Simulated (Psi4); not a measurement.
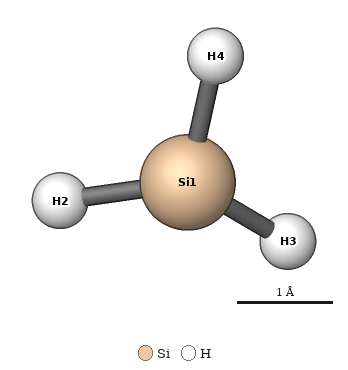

The structure (ball-and-stick view, seen at a tilt; atoms are numbered from 1 in the order of the input). Bond lengths as drawn: H–Si 1.45 Å.

## Excited-state calculation of SiH3 (part 1 of 2)

System: SiH3, multiplicity 2, SMILES [SiH3].
Method: EOM-CCSD/6-31+G**, UHF (Psi4 1.11).

The geometry comes from this level: GFN2-xTB.

**Log**
```
Psi4 1.11 release

   => Loading Basis Set <=

    Name: 6-31+G**
    Role: ORBITAL
    Keyword: BASIS

         ---------------------------------------------------------
                                   SCF
                              UHF Reference
                        1 Threads,   1525 MiB Core
         ---------------------------------------------------------

  ==> Geometry <==

    Molecular point group: c1
    Full point group: C1

    Geometry (in Angstrom), charge = 0, multiplicity = 2:

       Center              X                  Y                   Z               Mass
    ------------   -----------------  -----------------  -----------------  -----------------
         SI           0.026861115044    -0.002457760817    -0.014966332932    27.976926534650
         H            0.407411115044     0.678222239183     1.205763667068     1.007825032230
         H           -0.374658884956    -1.385147760817     0.143513667068     1.007825032230
         H           -0.778408884956     0.775152239183    -0.933816332932     1.007825032230

  Running in c1 symmetry.

  Rotational constants: A =      5.12191  B =      5.11559  C =      2.79067 [cm^-1]
  Rotational constants: A = 153551.12189  B = 153361.44320  C =  83662.19880 [MHz]
  Nuclear repulsion =   15.992868637046458

  Charge       = 0
  Multiplicity = 2
  Electrons    = 17
  Nalpha       = 9
  Nbeta        = 8

  ==> Algorithm <==

  SCF Algorithm Type is CD.
  DIIS enabled.
  MOM disabled.
  Fractional occupation disabled.
  Guess Type is SAD.
  Energy threshold   = 1.00e-08
  Density threshold  = 1.00e-08
  Integral threshold = 1.00e-12

  ==> Primary Basis <==

  -AO BASIS SET INFORMATION:
    Name                   = 6-31+G**
    Blend                  = 6-31+G**
    Total number of shells = 19
    Number of primitives   = 44
    Number of AO           = 38
    Number of SO           = 38
    Maximum AM             = 2
    Spherical Harmonics    = FALSE

  -Contraction Scheme:
    Atom   Type   All Primitives // Shells:
   ------ ------ --------------------------
       1    SI     17s 11p 1d // 5s 4p 1d
       2     H     4s 1p // 2s 1p
       3     H     4s 1p // 2s 1p
       4     H     4s 1p // 2s 1p

  ==> Integral Setup <==

  ==> CDJK: Cholesky-decomposed J/K Matrices <==

    J tasked:                     Yes
    K tasked:                     Yes
    wK tasked:                     No
    Integrals threads:              1
    Memory [MiB]:                1144
    Algorithm:                   Core
    Integral Cache:              NONE
    Schwarz Cutoff:             1E-12
    Cholesky tolerance:      1.00E-04
    No. Cholesky vectors:         150

  Minimum eigenvalue in the overlap matrix is 8.4382091528E-03.
  Reciprocal condition number of the overlap matrix is 1.5770444239E-03.
    Using symmetric orthogonalization.

  ==> Pre-Iterations <==

  SCF Guess: Superposition of Atomic Densities via on-the-fly atomic UHF (no occupation information).

   -------------------------
    Irrep   Nso     Nmo
   -------------------------
     A         38      38
   -------------------------
    Total      38      38
   -------------------------

  ==> Iterations <==

                        Total Energy        Delta E     RMS |[F,P]|

   @UHF iter SAD:  -290.07046117385988   -2.90070e+02   0.00000e+00
   @UHF iter   1:  -290.59307359662080   -5.22612e-01   2.66019e-03 ADIIS/DIIS
   @UHF iter   2:  -290.60631667215489   -1.32431e-02   8.83127e-04 ADIIS/DIIS
   @UHF iter   3:  -290.60842446153947   -2.10779e-03   2.64650e-04 ADIIS/DIIS
   @UHF iter   4:  -290.60867007001997   -2.45608e-04   9.34292e-05 DIIS
   @UHF iter   5:  -290.60870666149469   -3.65915e-05   2.44567e-05 DIIS
   @UHF iter   6:  -290.60870908282135   -2.42133e-06   5.00251e-06 DIIS
   @UHF iter   7:  -290.60870916006394   -7.72426e-08   8.15702e-07 DIIS
   @UHF iter   8:  -290.60870916213366   -2.06973e-09   1.09368e-07 DIIS
   @UHF iter   9:  -290.60870916217306   -3.93925e-11   2.20551e-08 DIIS
   @UHF iter  10:  -290.60870916217470   -1.64846e-12   6.46285e-09 DIIS
  Energy and wave function converged.

  ==> Post-Iterations <==

   @Spin Contamination Metric:   6.238435324E-03
   @S^2 Expected:                7.500000000E-01
   @S^2 Observed:                7.562384353E-01
   @S   Expected:                5.000000000E-01
   @S   Observed:                5.000000000E-01

    Orbital Energies [Eh]
    ---------------------

    Alpha Occupied:

       1A    -68.767506     2A     -6.130422     3A     -4.243535
       4A     -4.233350     5A     -4.233346     6A     -0.737748
       7A     -0.502526     8A     -0.502459     9A     -0.314082

    Alpha Virtual:

      10A      0.066778    11A      0.086180    12A      0.086197
      13A      0.093133    14A      0.192060    15A      0.192150
      16A      0.208945    17A      0.450108    18A      0.492151
      19A      0.492192    20A      0.496311    21A      0.760229
      22A      0.760258    23A      0.867272    24A      0.867359
      25A      0.870098    26A      1.223045    27A      1.435986
      28A      1.436567    29A      2.260797    30A      2.386530
      31A      2.386646    32A      2.426482    33A      2.538424
      34A      2.538853    35A      2.844059    36A      3.143260
      37A      3.143708    38A      3.362345

    Beta Occupied:

       1A    -68.761704     2A     -6.122084     3A     -4.229206
       4A     -4.229203     5A     -4.220526     6A     -0.691146
       7A     -0.498529     8A     -0.498465

    Beta Virtual:

       9A      0.033382    10A      0.071969    11A      0.087017
      12A      0.087035    13A      0.134392    14A      0.214313
      15A      0.214430    16A      0.244016    17A      0.467408
      18A      0.501760    19A      0.501808    20A      0.558289
      21A      0.809373    22A      0.809409    23A      0.881035
      24A      0.881142    25A      0.918991    26A      1.232453
      27A      1.439103    28A      1.439682    29A      2.258518
      30A      2.389972    31A      2.390084    32A      2.428025
      33A      2.537962    34A      2.538384    35A      2.845225
      36A      3.144819    37A      3.145278    38A      3.374024

    Final Occupation by Irrep:
              A
    DOCC [     8 ]
    SOCC [     1 ]
    NA   [     9 ]
    NB   [     8 ]

  @UHF Final Energy:  -290.60870916217470

   => Energetics <=

    Nuclear Repulsion Energy =             15.9928686370464579
    One-Electron Energy =                -434.2873170665041016
    Two-Electron Energy =                 127.6857392672829263
    Total Energy =                       -290.6087091621747049

  UHF NO Occupations:
  HONO-2 :    7  A 1.9996301
  HONO-1 :    8  A 1.9976178
  HONO-0 :    9  A 1.0000000
  LUNO+0 :   10  A 0.0023822
  LUNO+1 :   11  A 0.0003699
  LUNO+2 :   12  A 0.0003686
  LUNO+3 :   13  A 0.0000012

Computation Completed

Properties will be evaluated at   0.000000,   0.000000,   0.000000 [a0]

Properties computed using the SCF density matrix

 Multipole Moments:

 ------------------------------------------------------------------------------------
     Multipole            Electronic (a.u.)      Nuclear  (a.u.)        Total (a.u.)
 ------------------------------------------------------------------------------------

 L = 1.  Multiply by 2.5417464519 to convert [e a0] to [Debye]
 Dipole X            :          0.6524993           -0.6984447           -0.0459454
 Dipole Y            :         -0.0595742            0.0639069            0.0043327
 Dipole Z            :         -0.3630497            0.3891557            0.0261061
 Magnitude           :                                                    0.0530215

 ------------------------------------------------------------------------------------

	total time  =          0 seconds =       0.00 minutes
 MINTS: Wrapper to libmints.

   Calculation information:
      Number of threads:                 1
      Number of atoms:                   4
      Number of AO shells:              19
      Number of SO shells:              19
      Number of primitives:             44
      Number of atomic orbitals:        38
      Number of basis functions:        38

      Number of irreps:                  1
      Integral cutoff                 1.00e-12
      Number of functions per irrep: [  38 ]

 OEINTS: Overlap, kinetic, potential, dipole, and quadrupole integrals
         stored in file 35.

      Computing two-electron integrals...done
      Computed 242344 non-zero two-electron integrals.
        Stored in file 33.

	Wfn Parameters:
	--------------------
	Wavefunction         = CCSD
	Number of irreps     = 1
	Number of MOs        = 38
	Number of active MOs = 33
	AO-Basis             = NONE
	Semicanonical        = false
	Reference            = UHF
	Print Level          = 2

	IRREP	# MOs	# FZDC	# DOCC	# SOCC	# VIRT	# FZVR
	-----	-----	------	------	------	------	------
	 A	   38	    5	    3	    1	    29	    0
	Transforming integrals...
	IWL integrals will be deleted.
	(OO|OO)...
	Presorting SO-basis two-electron integrals.
	Sorting File: SO Ints (nn|nn) nbuckets = 1
	Constructing frozen core operators
	Starting AA/AB first half-transformation.
	h = 0; memfree         = 199998540
	h = 0; rows_per_bucket = 741
	h = 0; rows_left       = 0
	h = 0; nbuckets        = 1
	Sorting AA/AB half-transformed integrals.
	Starting BB first half-transformation.
	h = 0; memfree         = 199998547
	h = 0; rows_per_bucket = 741
	h = 0; rows_left       = 0
	h = 0; nbuckets        = 1
	Sorting BB half-transformed integrals.
	First half integral transformation complete.
	Starting AA second half-transformation.
	h = 0; memfree         = 199998540
	h = 0; rows_per_bucket = 10
	h = 0; rows_left       = 0
	h = 0; nbuckets        = 1
	Starting AB second half-transformation.
	h = 0; memfree         = 199998547
	h = 0; rows_per_bucket = 10
	h = 0; rows_left       = 0
	h = 0; nbuckets        = 1
	Starting BB second half-transformation.
	h = 0; memfree         = 199998547
	h = 0; rows_per_bucket = 6
	h = 0; rows_left       = 0
	h = 0; nbuckets        = 1
	Two-electron integral transformation complete.
	(OO|OV)...
	Starting AA second half-transformation.
	h = 0; memfree         = 199998440
	h = 0; rows_per_bucket = 10
	h = 0; rows_left       = 0
	h = 0; nbuckets        = 1
	Starting AB second half-transformation.
	h = 0; memfree         = 199998466
	h = 0; rows_per_bucket = 10
	h = 0; rows_left       = 0
	h = 0; nbuckets        = 1
	Starting BB second half-transformation.
	h = 0; memfree         = 199998466
	h = 0; rows_per_bucket = 6
	h = 0; rows_left       = 0
	h = 0; nbuckets        = 1
	Two-electron integral transformation complete.
	(OO|VV)...
	Starting AA second half-transformation.
	h = 0; memfree         = 199997715
	h = 0; rows_per_bucket = 10
	h = 0; rows_left       = 0
	h = 0; nbuckets        = 1
	Starting AB second half-transformation.
	h = 0; memfree         = 199997656
	h = 0; rows_per_bucket = 10
	h = 0; rows_left       = 0
	h = 0; nbuckets        = 1
	Starting BB second half-transformation.
	h = 0; memfree         = 199997656
	h = 0; rows_per_bucket = 6
	h = 0; rows_left       = 0
	h = 0; nbuckets        = 1
	Two-electron integral transformation complete.
	(OV|OO)...
	Starting AA/AB first half-transformation.
	h = 0; memfree         = 199998440
	h = 0; rows_per_bucket = 741
	h = 0; rows_left       = 0
	h = 0; nbuckets        = 1
	Sorting AA/AB half-transformed integrals.
	Starting BB first half-transformation.
	h = 0; memfree         = 199998466
	h = 0; rows_per_bucket = 741
	h = 0; rows_left       = 0
	h = 0; nbuckets        = 1
	Sorting BB half-transformed integrals.
	First half integral transformation complete.
	Starting AA second half-transformation.
	h = 0; memfree         = 199998540
	h = 0; rows_per_bucket = 116
	h = 0; rows_left       = 0
	h = 0; nbuckets        = 1
	Starting AB second half-transformation.
	h = 0; memfree         = 199998547
	h = 0; rows_per_bucket = 116
	h = 0; rows_left       = 0
	h = 0; nbuckets        = 1
	Starting BB second half-transformation.
	h = 0; memfree         = 199998547
	h = 0; rows_per_bucket = 90
	h = 0; rows_left       = 0
	h = 0; nbuckets        = 1
	Two-electron integral transformation complete.
	(OV|OV)...
	Starting AA second half-transformation.
	h = 0; memfree         = 199998440
	h = 0; rows_per_bucket = 116
	h = 0; rows_left       = 0
	h = 0; nbuckets        = 1
	Starting AB second half-transformation.
	h = 0; memfree         = 199998466
	h = 0; rows_per_bucket = 116
	h = 0; rows_left       = 0
	h = 0; nbuckets        = 1
	Starting BB second half-transformation.
	h = 0; memfree         = 199998466
	h = 0; rows_per_bucket = 90
	h = 0; rows_left       = 0
	h = 0; nbuckets        = 1
	Two-electron integral transformation complete.
	(OV|VV)...
	Starting AA second half-transformation.
	h = 0; memfree         = 199997715
	h = 0; rows_per_bucket = 116
	h = 0; rows_left       = 0
	h = 0; nbuckets        = 1
	Starting AB second half-transformation.
	h = 0; memfree         = 199997656
	h = 0; rows_per_bucket = 116
	h = 0; rows_left       = 0
	h = 0; nbuckets        = 1
	Starting BB second half-transformation.
	h = 0; memfree         = 199997656
	h = 0; rows_per_bucket = 90
	h = 0; rows_left       = 0
	h = 0; nbuckets        = 1
	Two-electron integral transformation complete.
	(VV|OO)...
	Starting AA/AB first half-transformation.
	h = 0; memfree         = 199997715
	h = 0; rows_per_bucket = 741
	h = 0; rows_left       = 0
	h = 0; nbuckets        = 1
	Sorting AA/AB half-transformed integrals.
	Starting BB first half-transformation.
	h = 0; memfree         = 199997656
	h = 0; rows_per_bucket = 741
	h = 0; rows_left       = 0
	h = 0; nbuckets        = 1
	Sorting BB half-transformed integrals.
	First half integral transformation complete.
	Starting AA second half-transformation.
	h = 0; memfree         = 199998540
	h = 0; rows_per_bucket = 435
	h = 0; rows_left       = 0
	h = 0; nbuckets        = 1
	Starting AB second half-transformation.
	h = 0; memfree         = 199998547
	h = 0; rows_per_bucket = 435
	h = 0; rows_left       = 0
	h = 0; nbuckets        = 1
	Starting BB second half-transformation.
	h = 0; memfree         = 199998547
	h = 0; rows_per_bucket = 465
	h = 0; rows_left       = 0
	h = 0; nbuckets        = 1
	Two-electron integral transformation complete.
	(VV|OV)...
	Starting AA second half-transformation.
	h = 0; memfree         = 199998440
	h = 0; rows_per_bucket = 435
	h = 0; rows_left       = 0
	h = 0; nbuckets        = 1
	Starting AB second half-transformation.
	h = 0; memfree         = 199998466
	h = 0; rows_per_bucket = 435
	h = 0; rows_left       = 0
	h = 0; nbuckets        = 1
	Starting BB second half-transformation.
	h = 0; memfree         = 199998466
	h = 0; rows_per_bucket = 465
	h = 0; rows_left       = 0
	h = 0; nbuckets        = 1
	Two-electron integral transformation complete.
	(VV|VV)...
	Starting AA second half-transformation.
	h = 0; memfree         = 199997715
	h = 0; rows_per_bucket = 435
	h = 0; rows_left       = 0
	h = 0; nbuckets        = 1
	Starting AB second half-transformation.
	h = 0; memfree         = 199997656
	h = 0; rows_per_bucket = 435
	h = 0; rows_left       = 0
	h = 0; nbuckets        = 1
	Starting BB second half-transformation.
	h = 0; memfree         = 199997656
	h = 0; rows_per_bucket = 465
	h = 0; rows_left       = 0
	h = 0; nbuckets        = 1
	Two-electron integral transformation complete.
	Frozen core energy     =   -296.11302508157604

	Size of irrep 0 of <AB|CD> integrals:      0.165 (MW) /      1.319 (MB)
	Total:                                     0.165 (MW) /      1.319 (MB)

	Size of irrep 0 of <ab|cd> integrals:      0.189 (MW) /      1.514 (MB)
	Total:                                     0.189 (MW) /      1.514 (MB)

	Size of irrep 0 of <Ab|Cd> integrals:      0.757 (MW) /      6.055 (MB)
	Total:                                     0.757 (MW) /      6.055 (MB)

	Size of irrep 0 of <IA|BC> integrals:      0.098 (MW) /      0.780 (MB)
	Total:                                     0.098 (MW) /      0.780 (MB)

	Size of irrep 0 of <ia|bc> integrals:      0.081 (MW) /      0.648 (MB)
	Total:                                     0.081 (MW) /      0.648 (MB)

	Size of irrep 0 of <Ia|Bc> integrals:      0.104 (MW) /      0.835 (MB)
	Total:                                     0.104 (MW) /      0.835 (MB)

	Size of irrep 0 of <iA|bC> integrals:      0.076 (MW) /      0.606 (MB)
	Total:                                     0.076 (MW) /      0.606 (MB)

	Size of irrep 0 of tIjAb amplitudes:       0.010 (MW) /      0.084 (MB)
	Total:                                     0.010 (MW) /      0.084 (MB)

	Nuclear Rep. energy          =     15.99286863704646
	SCF energy                   =   -290.60870916217470
	One-electron energy          =    -17.23204739287396
	Two-electron (AA) energy     =      1.65940548921002
	Two-electron (BB) energy     =      0.78428580678636
	Two-electron (AB) energy     =      4.29977895318091
	Two-electron energy          =      6.74347024917729
	Reference energy             =   -290.60873358822624

	total time  =          0 seconds =       0.00 minutes
            **************************
            *                        *
            *        CCENERGY        *
            *                        *
            **************************

    Nuclear Rep. energy (wfn)     =   15.992868637046458
    SCF energy          (wfn)     = -290.608709162174705
    Reference energy    (file100) = -290.608733588226244
```

Run time: the Psi4 run behind this (4 atoms in its input) took 6.6 s of wall time on one thread of Intel Xeon Platinum 8259CL (Skylake/Cascade Lake). Command: `psi4 -i h3si.inp -o h3si.out -n 1`. The host was shared with other jobs, which can slow a run.
